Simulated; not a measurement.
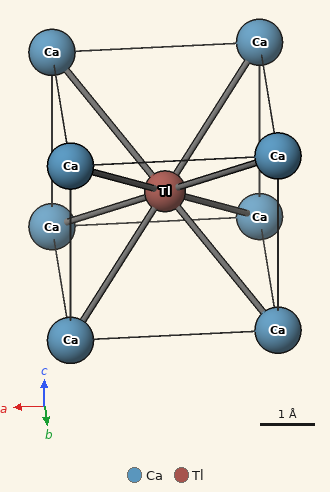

Fig. 1: The structure (ball-and-stick view of the cell of the calculation, seen at an oblique angle). Near neighbours in the crystal (not all of them lie inside the picture): Ca has 8 Tl at 3.35 Å; Tl has 8 Ca at 3.35 Å.

CaTl: single-point calculation

CaTl (Pm-3m, 2 atoms in the cell), computed with DFT PBE, scalar-relativistic, plane waves, PAW, no spin polarisation.

It belongs to a series of runs on one base structure; here: volume 28.966 Å³/atom.

**Output**
```
Engine: dft, aarch64-unknown-linux-gnu
Pseudopotentials: kind: paw
Pseudopotential: Ca, paw, valence charge 10, recommended cutoff 420 eV (normal), Ca.paw
Pseudopotential: Tl, paw, valence charge 13, recommended cutoff 420 eV (normal), Tl.paw
Functional definition: PBE
  parameter kappa = 0.804
  parameter beta = 0.06672455060314922
  exchange = pbe_x(kappa = kappa, mu = beta*pi^2/3)
  correlation = pbe_c(beta = beta)
Crystal: 2 atoms, lattice volume = 57.933 Å³
Basis set: ecut = 420 eV, 1141 PW (Γ), exchange–correlation on 54×54×54 points (8 copies of the dense FFT grid, shifted against one another)
Bands: 16, of which v1, the nominal top of the filled ones, is band 12 counted from 1 (11 counted from 0)
Symmetry: 48 space group operations
Space group: Pm-3m (ITA 221), of the structure as read, at distance tolerance 3.9e-5 Å
k-points: 56 of 1000
Non-local potential: Ca, projectors of the file, l = 0: 3, l = 1: 2, l = 2: 2
Non-local potential: Tl, projectors of the file, l = 0: 2, l = 1: 2, l = 2: 2, l = 3: 1
PAW form: soft (Blöchl's): semilocal exchange-correlation on the pseudo side does not see the compensation charge
PAW one-centre angular grid: Ca, 110 points (default); XC on 64 Gauss nodes
PAW one-centre angular grid: Tl, 590 points (default); XC on 64 Gauss nodes
Initial density: superposition of atomic densities (neutral atoms: chi_scale 0, normalization atom), corrected by the library's trained network
Initial wavefunctions: pseudopotential atomic-orbital guess
Functional: x = pbe(κ = 0.804, μ = 0.2195149727645171), c = pbe(β = 0.06672455060314922)
SCF iter   1: F=—  HF=-13261.912074 eV  |F-HF|=—  |Δ(HF+E_count)|=         —  Δρ=1.46e-3  dr2=2.89e-3  ethr=1.77e-3  ⟨swp⟩=6.3  Hψ=5183  notcnv=0
preconditioner: auto → Resta (q_TF=auto, 2.339 Å⁻¹)  ε∞=3.8  [insulator: Δε(μ)=0.090 eV  Ē_g=11.311 eV  σ=0.050 eV  W_gap=0.79  n_scr=18 (ndim 8)  ℏωp=18.9 eV  f_vac=0.000  D(μ)=0.22/eV (n_scr^D=0)  ε∞_Penn≈3.8]
SCF iter   2: F=—  HF=-13261.912224 eV  |F-HF|=—  |Δ(HF+E_count)|=   1.50e-4  Δρ=5.54e-4  dr2=1.88e-4  ethr=1.26e-5  ⟨swp⟩=2.8  Hψ=1990  notcnv=0  defer=13
SCF iter   3: F=—  HF=-13261.912209 eV  |F-HF|=—  |Δ(HF+E_count)|=   1.46e-5  Δρ=2.38e-4  dr2=2.98e-5  ethr=8.18e-7  ⟨swp⟩=2.0  Hψ=978  notcnv=0  defer=13
SCF iter   4: F=—  HF=-13261.912195 eV  |F-HF|=—  |Δ(HF+E_count)|=   1.41e-5  Δρ=2.13e-5  dr2=2.48e-7  ethr=1.30e-7  ⟨swp⟩=2.0  Hψ=1005  notcnv=0  defer=13
iter 5 did not close the SCF: its close was put off for the readings that it lacked (scf_convergence_deferred on its scf_iter line)
SCF iter   5: F=-13261.912195 eV  HF=-13261.912195 eV  |F-HF|=1.33e-8  |Δ(HF+E_count)|=   7.18e-8  Δρ=7.47e-6  dr2=3.15e-8  ethr=1.08e-9  ⟨swp⟩=2.1  Hψ=1314  notcnv=0  defer=13
SCF iter   6: F=-13261.912195 eV  HF=-13261.912195 eV  |F-HF|=1.36e-10  |Δ(HF+E_count)|=   1.80e-8  Δρ=1.04e-6  dr2=5.37e-10  ethr=1.37e-10  ⟨swp⟩=3.4  Hψ=3254  notcnv=0
SCF 1 converged in 6 iterations: F = -13261.912195 eV  dr2 = 5.37e-10
  greatest PAW one-centre occupation: 0.995 electrons in one spin orbital (limit 2), on the Ca atom at site 0 (counted from 0), in its partial waves of l = 0
```

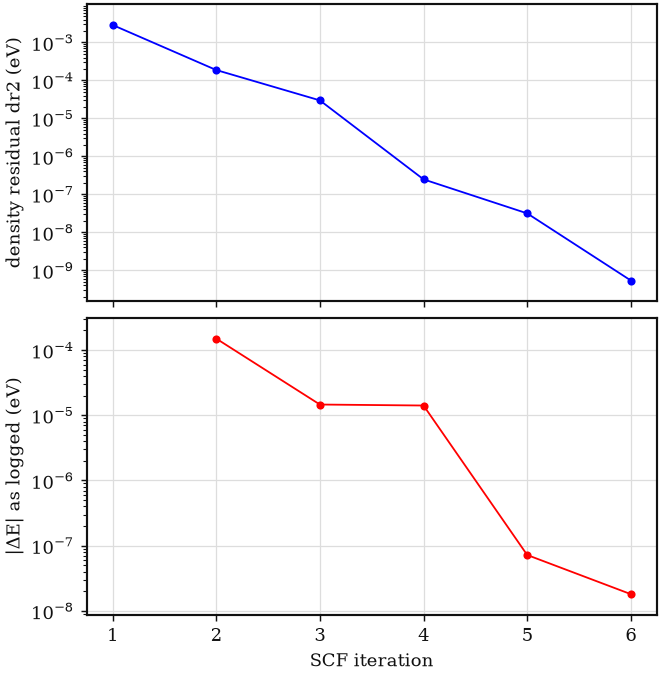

Fig. 2: Convergence of the self-consistent field: density residual dr2 and size of the energy change against the SCF iteration. The residual falls at every step.

```
SCF converged after 6 iterations
Free energy (F): -13261.912195 eV
Harris-Foulkes:  -13261.912195 eV  (|F-HF|=1.36e-10)
Internal energy: -13261.911867 eV  (E = F + TS)
E sigma→0 (E₀):  -13261.912031 eV
Entropy (-TS):   -0.000329 eV (-0.164 meV/atom)
Fermi energy:    9.123640 eV
--- Per-component energies (eV) ---
  E_band       = -139.627959
  E_kinetic    = 612.472409
  E_local      = -1630.137821  (includes V_loc(G=0)·N_el)
  E_nonlocal   = 379.968242
  E_hartree    = 575.224738
  E_xc         = -367.849639
  E_vxc        = -313.456186  (∫ρ·V_xc dr)
  E_paw        = -11023.462756  (= ΣΔE_a)
  E_vpaw       = -338.924139  (= ΣTr[D̂ρ^β])
  E_aug_tail   = 0.000027  (compensation charges beyond the density's cutoff)
  E_ewald      = -1808.127066
  E_smearing   = -0.000329  (= −TS)
  E_closure    = 0.000000  (closes the sum)
  Σ components = -13261.912195   (vs F -13261.912195, Δ=0.00e0)
--- Forces (eV/Å), atoms counted from 1 ---
  atom   1  Ca    -0.00000000     0.00000000    -0.00000000
  atom   2  Tl     0.00000000     0.00000000    -0.00000000
  max |Σ_I F_I| component: 5.01e-29 eV/Å
--- Stress (GPa, compression-positive) ---
        0.856178       0.000000       0.000000
        0.000000       0.856178       0.000000
        0.000000       0.000000       0.856178
  P = ⅓ Tr σ = 0.8562 GPa (8.562 kbar)
--- Band table (eV; the first three rows and the last of 56) ---
  k-point 0: bands = ["-32.4159", "-13.3970", "-13.3970", "-13.3970", "-2.4319", "-2.4319", "-2.2453", "-2.2453", "-2.2453", "0.8053", "10.4347", "10.4347", "12.1223", "12.1223", "12.1223", "13.1122"]
  k-point 1: bands = ["-32.4153", "-13.4064", "-13.3964", "-13.3964", "-2.4297", "-2.4125", "-2.2508", "-2.2508", "-2.2442", "0.9069", "9.9766", "10.4556", "11.8237", "11.8549", "11.8549", "13.1081"]
  k-point 2: bands = ["-32.4139", "-13.4309", "-13.3948", "-13.3948", "-2.4238", "-2.3621", "-2.2650", "-2.2650", "-2.2413", "1.2044", "8.7293", "10.5122", "11.4432", "11.4432", "11.9889", "13.0974"]
  k-point 55: bands = ["-32.3992", "-13.4691", "-13.4691", "-13.4691", "-2.3791", "-2.3791", "-2.3791", "-2.0853", "-2.0853", "4.8402", "7.7929", "7.7929", "7.7929", "12.9109", "12.9109", "12.9109"]
```

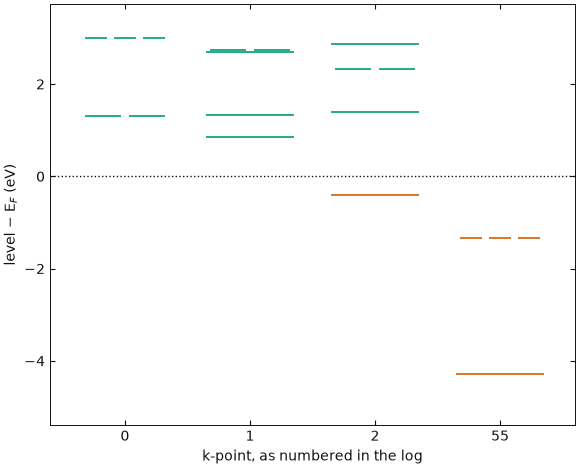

Fig. 3: Kohn–Sham levels near the Fermi level (dotted) at the few k-points that the log prints; levels within 0.02 eV of each other stand side by side. The system is metallic on the full mesh.

The run was set up as follows.

**The input**
```yaml
crystal:
  lattice:
    - [3.8693794112, 0.0, 0.0]
    - [0.0, 3.8693794112, 0.0]
    - [0.0, 0.0, 3.8693794112]
  atoms:
    - { symbol: Ca, position: [0.0, 0.0, 0.0] }
    - { symbol: Tl, position: [0.5, 0.5, 0.5] }
basis:
  ecutwfc: 420
  ecutrho_ratio: 4
kpoints:
  mp_grid: { grid: [10, 10, 10] }
hamiltonian:
  xc: pbe
scf:
  occupations: { method: gaussian, width: 0.05 }
output:
  forces: true
  stress: true
  eigenvalues: true
```

Launch command:
```bash
dft run input.yaml --threads 8 --pin off --max-ram 15360MiB --backend cpu --events-out ev --progress --plain --runs-dir out
```

**Key numbers**

```tsv
quantity	value
outcome	converged
space group (tolerance 0.01 Å)	Pm-3m (221)
electrons treated	23
free energy	−13261.9122 eV
Fermi energy	9.124 eV
gap on the k-point mesh	none (metallic)
pressure	0.86 GPa
largest force (length of the vector)	under 0.001 eV/Å
hardware	8 threads of Arm Neoverse V2, 24 GiB of memory available, shared host
peak memory	0.38 GiB
```

**Notes**

Spin–orbit coupling is left out, which matters for Tl.

Run time: the PBE single point behind this (2 atoms in its input) took 0.43 s of wall time on 8 threads of Arm Neoverse V2. The machine was shared, and the program was a development build.
